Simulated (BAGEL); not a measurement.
# A workflow on CH6FNSi (SMILES CN[SiH2]F)

Aim: a single-point energy (HF/def2-SV(P)), then a single-point energy (NEVPT2(2,2)/def2-SV(P)), then the energy (CASPT2(2,2)/def2-SV(P)) of CH6FNSi. 

Program for the calculation: BAGEL 1.2.2.

2 further runs of the same task are left out: 2 set aside as unsound or not needed.

### 1 The molecule

The species is CH6FNSi (10 atoms), meant as a singlet with charge 0. SMILES: `CN[SiH2]F`. The C1–N2 distance was set to 2.752 Å, away from the relaxed value. At this shape a bond of the SMILES string is far longer than usual.

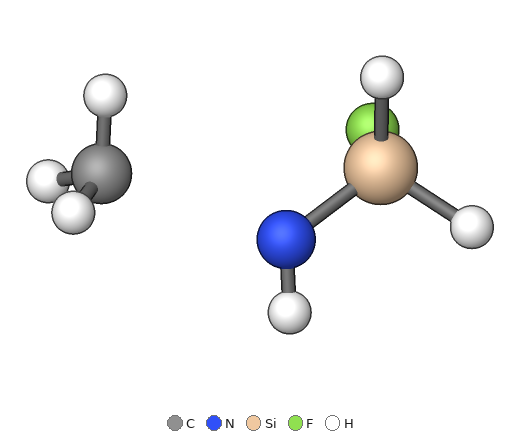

The structure, seen from a chosen angle (carbon grey, nitrogen blue, silicon light orange, fluorine green, hydrogen white).

### 2 A single-point energy at HF/def2-SV(P) (density fitting with svp-jkfit) (run 1)

calc.json

```json
{ "bagel" : [

{
  "title" : "molecule",
  "basis" : "def2-sv_p_.json",
  "df_basis" : "svp-jkfit",
  "geometry" : [
    { "atom" : "C", "xyz" : [ -2.18515457,  3.21106420, -3.12932977 ] },
    { "atom" : "N", "xyz" : [ -0.96224854, -0.14815453,  0.64817606 ] },
    { "atom" : "Si", "xyz" : [  1.93848106, -1.39915322,  1.15443369 ] },
    { "atom" : "F", "xyz" : [  2.73046528, -3.59860546, -0.78121278 ] },
    { "atom" : "H", "xyz" : [ -3.05575139,  2.29719265, -4.77074588 ] },
    { "atom" : "H", "xyz" : [ -3.47432573,  4.67201147, -2.43976871 ] },
    { "atom" : "H", "xyz" : [ -0.47381859,  4.16235234, -3.78355295 ] },
    { "atom" : "H", "xyz" : [ -2.47043896, -0.97963402,  1.45981343 ] },
    { "atom" : "H", "xyz" : [  1.94358332, -2.56284657,  3.69781608 ] },
    { "atom" : "H", "xyz" : [  3.84880520,  0.61359407,  0.79292908 ] }
  ]
},
{
  "title" : "hf"
},
{
  "title" : "print",
  "file" : "orbitals.molden",
  "orbitals" : true
}

]}
```

The basis set def2-SV(P) is read from a file made from the Basis Set Exchange's data (not shown).

Run with:

```console
BAGEL_NUM_THREADS=1 BAGEL calc.json > calc.out
```

Log:

```text
* using 1 threads per process

  ===============================================================
  ===============================================================

  *** Geometry ***

  { "atom" : "C", "xyz" : [     -2.185155,      3.211064,     -3.129330 ] },
  { "atom" : "N", "xyz" : [     -0.962249,     -0.148155,      0.648176 ] },
  { "atom" : "Si", "xyz" : [      1.938481,     -1.399153,      1.154434 ] },
[... 6 lines of this table left out ...]
  { "atom" : "H", "xyz" : [      3.848805,      0.613594,      0.792929 ] },

  Number of auxiliary basis functions:      465

  Since a DF basis is specified, we compute 2- and 3-index integrals:
    o Being stored without compression. Storage requirement is 0.019 GB

  Number of basis functions:       72
  Number of electrons      :       42

    * METHOD: MOLECULE                             0.20

  *** RHF ***

  === Nuclear Repulsion ===
   159.3876650499

      * DIIS with orbital gradients will be used.

  === RHF iteration (def2-sv_p_.json) ===
      0       -483.49753163          0.02423922           0.05
      1       -483.59314232          0.02090183           0.05
      2       -483.77090278          0.00363087           0.05
[... 14 lines of this table left out ...]
     17       -483.77825196          0.00000001           0.05
    * SCF iteration converged.

    * Permanent dipole moment:
           (    1.176536,    -1.521594,     0.913837) a.u.

    * METHOD: HF                                   1.09

    * METHOD: PRINT                                0.01

  ===============================================================
```

Wall time 1.4 s (1 thread of Arm Neoverse V1, shared host); peak memory 0.15 GiB.

### 3 A single-point energy at NEVPT2(2,2)/def2-SV(P) (density fitting with svp-jkfit) (run 2)

calc.json

```json
{ "bagel": [

{
  "title": "molecule",
  "basis": "def2-sv_p_.json",
  "df_basis": "svp-jkfit",
  "geometry": [
    { "atom": "C", "xyz": [    -2.18515457,     3.21106420,    -3.12932977 ] },
    { "atom": "N", "xyz": [    -0.96224854,    -0.14815453,     0.64817606 ] },
    { "atom": "Si", "xyz": [     1.93848106,    -1.39915322,     1.15443369 ] },
    { "atom": "F", "xyz": [     2.73046528,    -3.59860546,    -0.78121278 ] },
    { "atom": "H", "xyz": [    -3.05575139,     2.29719265,    -4.77074588 ] },
    { "atom": "H", "xyz": [    -3.47432573,     4.67201147,    -2.43976871 ] },
    { "atom": "H", "xyz": [    -0.47381859,     4.16235234,    -3.78355295 ] },
    { "atom": "H", "xyz": [    -2.47043896,    -0.97963402,     1.45981343 ] },
    { "atom": "H", "xyz": [     1.94358332,    -2.56284657,     3.69781608 ] },
    { "atom": "H", "xyz": [     3.84880520,     0.61359407,     0.79292908 ] }
  ]
},

{
  "title": "hf"
},

{
  "title": "casscf",
  "nstate": 1,
  "nact": 2,
  "nclosed": 20,
  "nspin": 0,
  "active": [21, 22],
  "maxiter": 200,
  "natocc": "true"
},

{
  "title": "nevpt2",
  "nstate": 1,
  "nact": 2,
  "nclosed": 20,
  "nspin": 0,
  "active": [21, 22],
  "maxiter": 200,
  "natocc": "true",
  "ncore": 8
},

{
  "title": "print",
  "file": "orbitals.molden",
  "orbitals": "true"
}

]}
```

The basis set def2-SV(P) is read from a file made from the Basis Set Exchange's data (not shown).

Run with:

```console
BAGEL_NUM_THREADS=1 BAGEL calc.json > calc.out
```

Log:

```text
* using 1 threads per process

  ===============================================================
  ===============================================================

  *** Geometry ***

  { "atom" : "C", "xyz" : [     -2.185155,      3.211064,     -3.129330 ] },
  { "atom" : "N", "xyz" : [     -0.962249,     -0.148155,      0.648176 ] },
  { "atom" : "Si", "xyz" : [      1.938481,     -1.399153,      1.154434 ] },
[... 6 lines of this table left out ...]
  { "atom" : "H", "xyz" : [      3.848805,      0.613594,      0.792929 ] },

[... 23 lines left out ...]
    * SCF iteration converged.
[... 1 line left out ...]
    * Permanent dipole moment:
[... 27 lines left out ...]
    * Second-order optimization converged. *
[... 9 lines left out ...]
     * ci vector, state   0, <S^2> = 0.0000
[... 3 lines left out ...]
    * METHOD: CASSCF                               6.73

    * freezing 8 orbitals

  === DF-NEVPT2 calculation ===

    * 3-index integral transformation done
    * assembly done

      NEVPT2 correlation energy:   -0.5100067431      0.13

          (+0)     -0.4230362027
          (+0)'    -0.0182099604
          (+1)     -0.0131351345
          (+1)'    -0.0000000000
          (+2)     -0.0003192191
          (-1)     -0.0546553326
          (-1)'     0.0000000000
          (-2)     -0.0006508939

      NEVPT2 total energy:       -484.3769763626

    * METHOD: NEVPT2                               0.24

    * METHOD: PRINT                                0.01

  ===============================================================
```

Run time: 8.4 s. Hardware: 1 thread of Arm Neoverse V1, shared host; peak memory 0.15 GiB.

### 4 A single-point energy at CASPT2(2,2)/def2-SV(P) (density fitting with svp-jkfit) (run 3)

caspt2.json

```json
{ "bagel": [

{
  "title": "molecule",
  "basis": "def2-sv_p_.json",
  "df_basis": "svp-jkfit",
  "angstrom": false,
  "geometry": [
    { "atom": "C", "xyz": [ -2.18515457,  3.21106420, -3.12932977 ] },
    { "atom": "N", "xyz": [ -0.96224854, -0.14815453,  0.64817606 ] },
    { "atom": "Si", "xyz": [  1.93848106, -1.39915322,  1.15443369 ] },
    { "atom": "F", "xyz": [  2.73046528, -3.59860546, -0.78121278 ] },
    { "atom": "H", "xyz": [ -3.05575139,  2.29719265, -4.77074588 ] },
    { "atom": "H", "xyz": [ -3.47432573,  4.67201147, -2.43976871 ] },
    { "atom": "H", "xyz": [ -0.47381859,  4.16235234, -3.78355295 ] },
    { "atom": "H", "xyz": [ -2.47043896, -0.97963402,  1.45981343 ] },
    { "atom": "H", "xyz": [  1.94358332, -2.56284657,  3.69781608 ] },
    { "atom": "H", "xyz": [  3.84880520,  0.61359407,  0.79292908 ] }
  ]
},
{ "title": "hf" },
{ "title": "casscf", "nstate": 1, "nact": 2, "nclosed": 20, "active": [21, 22], "maxiter": 200, "natocc": true },
{ "title": "print", "file": "orbitals.molden", "orbitals": true },
{ "title": "smith", "method": "caspt2", "ms": true, "xms": true, "sssr": true, "shift": 0.2, "shift_imag": true, "ncore": 8 }

]}
```

The basis set def2-SV(P) is read from a file made from the Basis Set Exchange's data (not shown).

Run with:

```console
BAGEL_NUM_THREADS=1 BAGEL caspt2.json > caspt2.out
```

Log:

```text
* using 1 threads per process

  ===============================================================
  ===============================================================

  *** Geometry ***

  { "atom" : "C", "xyz" : [     -2.185155,      3.211064,     -3.129330 ] },
  { "atom" : "N", "xyz" : [     -0.962249,     -0.148155,      0.648176 ] },
  { "atom" : "Si", "xyz" : [      1.938481,     -1.399153,      1.154434 ] },
[... 6 lines of this table left out ...]
  { "atom" : "H", "xyz" : [      3.848805,      0.613594,      0.792929 ] },

[... 25 lines left out ...]
    * Permanent dipole moment:
[... 37 lines left out ...]
     * ci vector, state   0, <S^2> = 0.0000
[... 21 lines left out ...]
       #      aibj      arbs      arbi      airj      risj      airs      arst      rist         Etot      error   time
[... 8 lines left out ...]
      ------------------------------------------------------------------------------------------------------------------

    * CASPT2 energy : state  0     -484.3851718553
        w/o shift correction       -484.3827519730
        reference weight              0.8642495131

    * METHOD: SMITH                                0.49

  ===============================================================
```

Run time: 8.7 s. Hardware: 1 thread of Arm Neoverse V1, shared host; peak memory 0.15 GiB.

### 5 Summary of results

```
                                   quantity          value
         run 1, HF/def2-SV(P): total energy  -483.77825 Eh
        run 1, HF/def2-SV(P): dipole moment         5.41 D
          run 1, HF/def2-SV(P): HOMO energy       -9.55 eV
          run 1, HF/def2-SV(P): LUMO energy       -0.56 eV
        run 1, HF/def2-SV(P): HOMO–LUMO gap        9.00 eV
run 2, NEVPT2(2,2)/def2-SV(P): total energy  -484.37698 Eh
run 3, CASPT2(2,2)/def2-SV(P): total energy  -484.38517 Eh
```

In words: One bond (run 1, HF/def2-SV(P)) is far stretched, which a spin-restricted single reference describes badly; a broken-symmetry solution may lie lower.
